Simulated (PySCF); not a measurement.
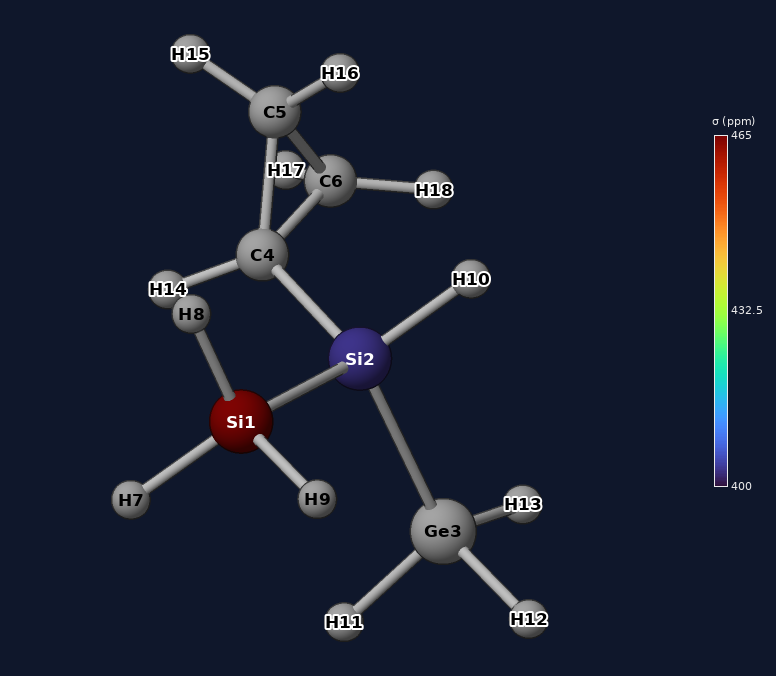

Atoms are coloured by their isotropic NMR shieldings (Si only, the others grey). Geometry: an image of a reaction path computed with GFN2-xTB, not a minimum. Properties computed with GIAO PBE0/pcSseg-1 NMR shielding, non-relativistic, gas phase (PySCF 2.14.0).

List the isotropic NMR shieldings of the Si atoms.

```csv
atom,σ (ppm)
Si1,464.8
Si2,402.9
```

Time and hardware: the PBE0/pcSseg-1 NMR shielding run behind this (18 atoms in its input) took 52 s on one thread of Arm Neoverse N1, with a peak memory of 0.98 GiB. The host was shared with other jobs, which can slow a run.
